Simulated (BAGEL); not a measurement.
# One shape, several levels: doublet BH2OF+

We compute a comparison of 5 runs (UHF/3-21G, ROHF/6-31G*, UHF/6-31G*, ROHF/def2-TZVP, UHF/def2-TZVP) of doublet BH2OF+. 

Program for the calculation: BAGEL 1.2.2.

1 further run of the same task is left out (set aside as unsound or not needed).

## Step 1: The system as given

The species is BH2OF+ (5 atoms), meant as a doublet with charge +1. SMILES of the parent species: `OBF`. Geometry: relaxed at PBE0-D4/def2-TZVP. This is one conformer, not always the lowest. That shape belongs to the parent species and isn't relaxed for this state.

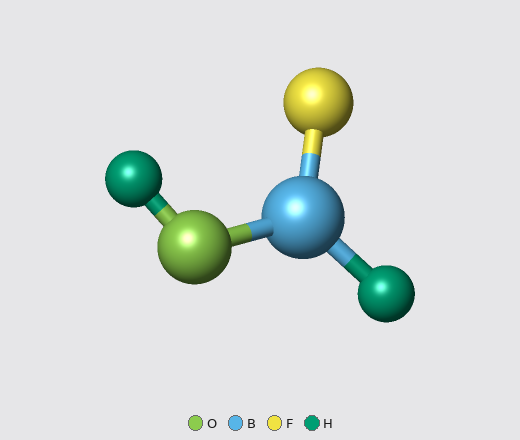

Viewed from a chosen angle; oxygen green, boron blue, fluorine yellow, hydrogen teal.

## Step 2: A single-point energy at UHF/3-21G (density fitting with qzvpp-jkfit) (run 1)

hf.json reads:

```json
{ "bagel" : [

{
  "title" : "molecule",
  "basis" : "3-21g",
  "df_basis" : "qzvpp-jkfit",
  "angstrom" : true,
  "geometry" : [
    { "atom" : "O", "xyz" : [   -0.965400,    0.157400,    0.156900 ] },
    { "atom" : "B", "xyz" : [    0.365000,   -0.030200,    0.201100 ] },
    { "atom" : "F", "xyz" : [    1.039200,   -0.323700,   -0.909500 ] },
    { "atom" : "H", "xyz" : [   -1.337200,    0.057400,   -0.725800 ] },
    { "atom" : "H", "xyz" : [    0.948300,    0.065400,    1.236000 ] }
  ]
},
{
  "title" : "uhf",
  "charge" : 1,
  "nopen" : 1
},
{
  "title" : "print",
  "file" : "orbitals.molden",
  "orbitals" : true
}

]}
```

Launch:

```bash
$ BAGEL_NUM_THREADS=1 BAGEL hf.json > hf.out
```

Log:

```text
* using 1 threads per process

  ===============================================================
  ===============================================================

  *** Geometry ***

  { "atom" : "O", "xyz" : [     -1.824342,      0.297443,      0.296498 ] },
  { "atom" : "B", "xyz" : [      0.689750,     -0.057070,      0.380024 ] },
  { "atom" : "F", "xyz" : [      1.963803,     -0.611704,     -1.718706 ] },
  { "atom" : "H", "xyz" : [     -2.526942,      0.108470,     -1.371563 ] },
  { "atom" : "H", "xyz" : [      1.792027,      0.123588,      2.335701 ] },

  Number of auxiliary basis functions:      265

  Since a DF basis is specified, we compute 2- and 3-index integrals:
    o Being stored without compression. Storage requirement is 0.002 GB

  Number of basis functions:       31
  Number of electrons      :       24

    * METHOD: MOLECULE                             0.04

  *** Open-shell HF ***

  === Nuclear Repulsion ===
    64.2757913831

      * DIIS with orbital gradients will be used.

  === UHF iteration (3-21g) ===
      0       -198.51628612          0.08331635           0.01
      1       -198.62945148          0.05643503           0.01
      2       -198.66010609          0.03651669           0.01
      3       -198.67943852          0.00303447           0.01
      4       -198.68059186          0.00160658           0.01
      5       -198.68088599          0.00092266           0.01
      6       -198.68101514          0.00044904           0.01
      7       -198.68106111          0.00026763           0.01
      8       -198.68107975          0.00013489           0.01
      9       -198.68108409          0.00008386           0.01
[... 16 lines of this table left out ...]
     26       -198.68108740          0.00000003           0.01
     27       -198.68108740          0.00000002           0.01
     28       -198.68108740          0.00000001           0.01
     29       -198.68108740          0.00000000           0.01
    * SCF iteration converged.

    * S^2 (UHF) is 0.7647

    * Permanent dipole moment:
           (   -0.459245,    -0.087336,    -0.883680) a.u.

    * METHOD: UHF                                  0.23

    * METHOD: PRINT                                0.00

  ===============================================================
```

Run time: 0.48 s. Hardware: 1 thread of Intel Xeon Platinum 8488C (Sapphire Rapids), shared host; peak memory 0.08 GiB.

## Step 3: The energy at ROHF/6-31G(d) (density fitting with qzvpp-jkfit, spherical functions) (run 2)

input.json reads:

```json
{ "bagel": [

{
  "title": "molecule",
  "basis": "6-31gs.json",
  "df_basis": "qzvpp-jkfit",
  "angstrom": true,
  "geometry": [
    { "atom": "O", "xyz": [      -0.965400,       0.157400,       0.156900 ] },
    { "atom": "B", "xyz": [       0.365000,      -0.030200,       0.201100 ] },
    { "atom": "F", "xyz": [       1.039200,      -0.323700,      -0.909500 ] },
    { "atom": "H", "xyz": [      -1.337200,       0.057400,      -0.725800 ] },
    { "atom": "H", "xyz": [       0.948300,       0.065400,       1.236000 ] }
  ]
},

{
  "title": "rohf",
  "charge": 1,
  "nopen": 1
},

{
  "title": "print",
  "file": "orbitals.molden",
  "orbitals": true
}

]}
```

The basis set 6-31G* is read from a file made from the Basis Set Exchange's data (not shown).

Launch:

```bash
$ BAGEL_NUM_THREADS=1 BAGEL input.json > input.out
```

Log:

```text
* using 1 threads per process

  ===============================================================
  ===============================================================

  *** Geometry ***

  { "atom" : "O", "xyz" : [     -1.824342,      0.297443,      0.296498 ] },
  { "atom" : "B", "xyz" : [      0.689750,     -0.057070,      0.380024 ] },
  { "atom" : "F", "xyz" : [      1.963803,     -0.611704,     -1.718706 ] },
  { "atom" : "H", "xyz" : [     -2.526942,      0.108470,     -1.371563 ] },
  { "atom" : "H", "xyz" : [      1.792027,      0.123588,      2.335701 ] },

  Number of auxiliary basis functions:      265

  Since a DF basis is specified, we compute 2- and 3-index integrals:
    o Being stored without compression. Storage requirement is 0.004 GB

  Number of basis functions:       46
  Number of electrons      :       24

    * METHOD: MOLECULE                             0.05

  *** Open-shell HF ***

  === Nuclear Repulsion ===
    64.2757913831

      * DIIS with orbital gradients will be used.

  === ROHF iteration (6-31gs.json) ===
      0       -199.55591227          0.06996410           0.01
      1       -199.67916294          0.04920341           0.01
      2       -199.72374258          0.03293054           0.01
      3       -199.76010067          0.00312092           0.01
      4       -199.76141346          0.00176882           0.01
      5       -199.76207057          0.00096309           0.01
      6       -199.76233885          0.00055647           0.01
      7       -199.76248958          0.00026602           0.01
      8       -199.76254000          0.00009591           0.01
      9       -199.76256662          0.00003952           0.01
     10       -199.76257409          0.00001654           0.01
     11       -199.76257713          0.00000608           0.01
     12       -199.76257627          0.00000282           0.01
     13       -199.76257632          0.00000134           0.01
     14       -199.76257648          0.00000053           0.01
     15       -199.76257654          0.00000020           0.01
     16       -199.76257657          0.00000008           0.01
     17       -199.76257658          0.00000003           0.01
     18       -199.76257659          0.00000001           0.01
    * SCF iteration converged.

    * S^2 (ROHF) is 0.7500

    * Permanent dipole moment:
           (   -0.497380,    -0.133067,    -1.176766) a.u.

    * METHOD: ROHF                                 0.30

    * METHOD: PRINT                                0.00

  ===============================================================
```

It took 0.56 s on 1 thread of Intel Xeon Platinum 8488C (Sapphire Rapids), shared host; peak memory 0.08 GiB.

## Step 4: A single-point energy at UHF/6-31G(d) (density fitting with qzvpp-jkfit, spherical functions) (run 3)

Edit input.json of step 3 so:

```diff
@@ -16,13 +16,5 @@
 
-{
-  "title": "rohf",
-  "charge": 1,
-  "nopen": 1
-},
+{ "title": "uhf", "charge": 1, "nopen": 1 },
 
-{
-  "title": "print",
-  "file": "orbitals.molden",
-  "orbitals": true
-}
+{ "title": "print", "file": "orbitals.molden", "orbitals": true }
```

The basis set 6-31G* is read from a file made from the Basis Set Exchange's data (not shown).

Launch:

```bash
$ BAGEL_NUM_THREADS=1 BAGEL input.json > input.out
```

Log:

```text
* using 1 threads per process

  ===============================================================
  ===============================================================

  *** Geometry ***

  { "atom" : "O", "xyz" : [     -1.824342,      0.297443,      0.296498 ] },
  { "atom" : "B", "xyz" : [      0.689750,     -0.057070,      0.380024 ] },
  { "atom" : "F", "xyz" : [      1.963803,     -0.611704,     -1.718706 ] },
  { "atom" : "H", "xyz" : [     -2.526942,      0.108470,     -1.371563 ] },
  { "atom" : "H", "xyz" : [      1.792027,      0.123588,      2.335701 ] },

  Number of auxiliary basis functions:      265

  Since a DF basis is specified, we compute 2- and 3-index integrals:
    o Being stored without compression. Storage requirement is 0.004 GB

  Number of basis functions:       46
  Number of electrons      :       24

    * METHOD: MOLECULE                             0.05

  *** Open-shell HF ***

  === Nuclear Repulsion ===
    64.2757913831

      * DIIS with orbital gradients will be used.

  === UHF iteration (6-31gs.json) ===
      0       -199.55591227          0.06996410           0.01
      1       -199.68591946          0.04835204           0.01
      2       -199.73095516          0.03184438           0.01
      3       -199.76394661          0.00247931           0.01
      4       -199.76511752          0.00114407           0.01
      5       -199.76535275          0.00062064           0.01
      6       -199.76545385          0.00029173           0.01
      7       -199.76548341          0.00013387           0.01
      8       -199.76549311          0.00008108           0.01
      9       -199.76549768          0.00004536           0.01
     10       -199.76549912          0.00002612           0.01
     11       -199.76549945          0.00001897           0.01
     12       -199.76549960          0.00001279           0.01
     13       -199.76549970          0.00000749           0.01
     14       -199.76549975          0.00000273           0.01
     15       -199.76549976          0.00000155           0.01
     16       -199.76549976          0.00000087           0.01
     17       -199.76549976          0.00000052           0.01
     18       -199.76549976          0.00000026           0.01
     19       -199.76549976          0.00000013           0.01
     20       -199.76549976          0.00000009           0.01
     21       -199.76549976          0.00000004           0.01
     22       -199.76549976          0.00000004           0.01
     23       -199.76549976          0.00000003           0.01
     24       -199.76549976          0.00000002           0.01
     25       -199.76549976          0.00000001           0.01
     26       -199.76549976          0.00000001           0.01
    * SCF iteration converged.

    * S^2 (UHF) is 0.7601

    * Permanent dipole moment:
           (   -0.494161,    -0.114981,    -1.070799) a.u.

    * METHOD: UHF                                  0.40

    * METHOD: PRINT                                0.00

  ===============================================================
```

Wall time 0.66 s (1 thread of Intel Xeon Platinum 8488C (Sapphire Rapids), shared host); peak memory 0.08 GiB.

Run 4 isn't shown in full; the table further down has it.

## Step 5: A single-point energy at UHF/def2-TZVP (density fitting with qzvpp-jkfit) (run 5)

Edit input.json of step 4 so:

```diff
@@ -4,3 +4,3 @@
   "title": "molecule",
-  "basis": "6-31gs.json",
+  "basis": "def2-tzvp.json",
   "df_basis": "qzvpp-jkfit",
@@ -16,5 +16,13 @@
 
-{ "title": "uhf", "charge": 1, "nopen": 1 },
+{
+  "title": "uhf",
+  "charge": 1,
+  "nopen": 1
+},
 
-{ "title": "print", "file": "orbitals.molden", "orbitals": true }
+{
+  "title": "print",
+  "file": "orbitals.molden",
+  "orbitals": true
+}
```

The basis set def2-TZVP is read from a file made from the Basis Set Exchange's data (not shown).

Launch:

```bash
$ BAGEL_NUM_THREADS=1 BAGEL input.json > input.out
```

Log:

```text
* using 1 threads per process

  ===============================================================
  ===============================================================

  *** Geometry ***

  { "atom" : "O", "xyz" : [     -1.824342,      0.297443,      0.296498 ] },
  { "atom" : "B", "xyz" : [      0.689750,     -0.057070,      0.380024 ] },
  { "atom" : "F", "xyz" : [      1.963803,     -0.611704,     -1.718706 ] },
  { "atom" : "H", "xyz" : [     -2.526942,      0.108470,     -1.371563 ] },
  { "atom" : "H", "xyz" : [      1.792027,      0.123588,      2.335701 ] },

  Number of auxiliary basis functions:      265

  Since a DF basis is specified, we compute 2- and 3-index integrals:
    o Being stored without compression. Storage requirement is 0.023 GB

  Number of basis functions:      105
  Number of electrons      :       24

    * METHOD: MOLECULE                             0.09

  *** Open-shell HF ***

  === Nuclear Repulsion ===
    64.2757913831

      * DIIS with orbital gradients will be used.

  === UHF iteration (def2-tzvp.json) ===
      0       -199.56633272          0.05596021           0.05
      1       -199.73550526          0.04098925           0.05
      2       -199.80448926          0.02806773           0.05
      3       -199.86170458          0.00174850           0.05
      4       -199.86284330          0.00078110           0.05
      5       -199.86311897          0.00040860           0.05
      6       -199.86321107          0.00021983           0.05
      7       -199.86324237          0.00009690           0.05
      8       -199.86325418          0.00004690           0.05
      9       -199.86325744          0.00003090           0.05
[... 14 lines of this table left out ...]
     24       -199.86326006          0.00000003           0.05
     25       -199.86326006          0.00000002           0.05
     26       -199.86326006          0.00000001           0.05
     27       -199.86326006          0.00000001           0.05
    * SCF iteration converged.

    * S^2 (UHF) is 0.7601

    * Permanent dipole moment:
           (   -0.471080,    -0.128718,    -1.129885) a.u.

    * METHOD: UHF                                  1.47

    * METHOD: PRINT                                0.02

  ===============================================================
```

Wall time 1.8 s (1 thread of Intel Xeon Platinum 8488C (Sapphire Rapids), shared host); peak memory 0.083 GiB.

## Step 6: Overview of the runs

```csv
run,level,energy (Eh),⟨S²⟩,wall time
1,UHF/3-21G (density fitting with qzvpp-jkfit),-198.681087,0.765,0.48 s
2,"ROHF/6-31G* (density fitting with qzvpp-jkfit, spherical functions)",-199.762577,0.750,0.56 s
3,"UHF/6-31G* (density fitting with qzvpp-jkfit, spherical functions)",-199.765500,0.760,0.66 s
4,ROHF/def2-TZVP (density fitting with qzvpp-jkfit),-199.860377,0.750,1.4 s
5,UHF/def2-TZVP (density fitting with qzvpp-jkfit),-199.863260,0.760,1.8 s
```

## Step 7: What came out

| quantity | value |
| --- | --- |
| run 5: total energy | -199.86326 Eh |
| run 5: ⟨S²⟩ | 0.760 |

**Reading.** Over the runs the total energy spans 32.169 eV. All runs together took 4.9 s, the longest 1.8 s.
